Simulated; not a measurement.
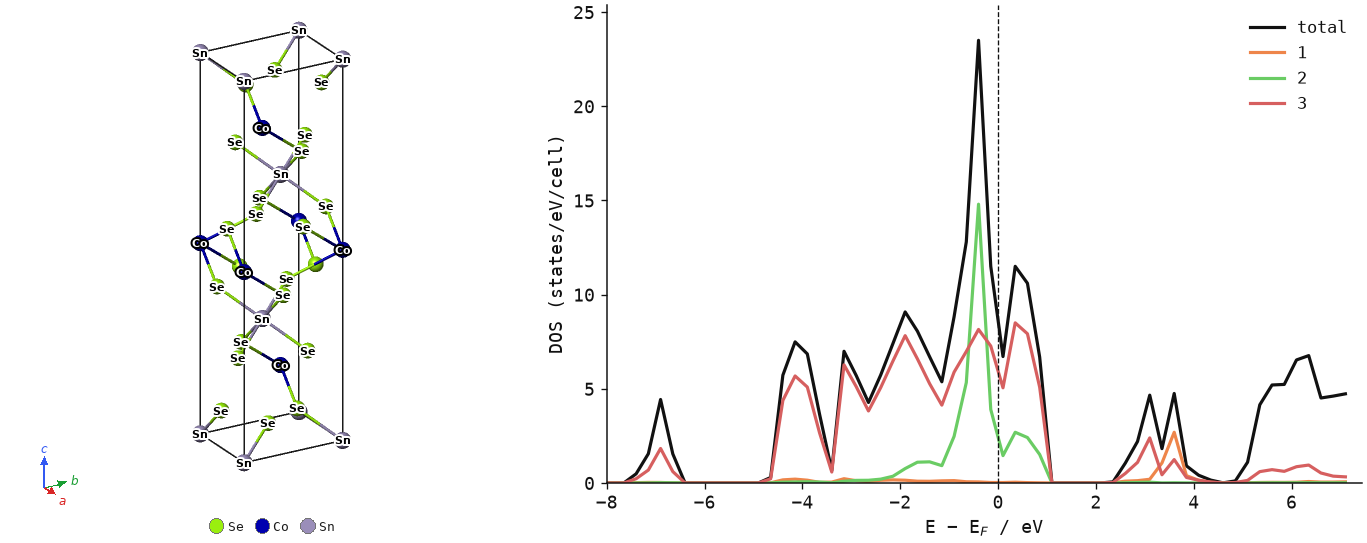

Density of states, beside the structure. Energies are counted from the Fermi level. The partial curves are projected on Löwdin-orthogonalised atomic shells; they sum to less than the total at higher energies, where shells without a projector contribute.

Calculation on CoSnSe6, space group R-3, 8 atoms in the cell, a structure borrowed from another compound.

DFT with PBE, PAW plane waves, no spin polarisation, 6×6×6 k mesh, 420 eV cutoff.

> The numbered curves are projections. Which is which? The candidates: Co 3d, Co 4s, Se 4p.

1 is Co 4s; 2 is Co 3d; 3 is Se 4p.

> What is the density of states at the Fermi level?

It is a metal. The density of states at the Fermi level isn't well fixed here: it changes fast, and within 0.3 eV it runs from 6.7 to 19 per eV and cell.

The run has no spin polarisation, so a magnetic state may lie lower. The structure was built from a prototype or by substitution, so it need not be a known phase. The atoms aren't at rest in this cell (largest force 3.0 eV/Å), so the relaxed material can differ.

Timing: the run behind this (8 atoms in its input) took 2.4 min of wall time on one thread (processor not recorded). Command: `dft run input.yaml --threads 1 --pin off --max-ram 2560MiB --backend cpu --events-out ev --progress --plain --runs-dir out`. The program was a development build.
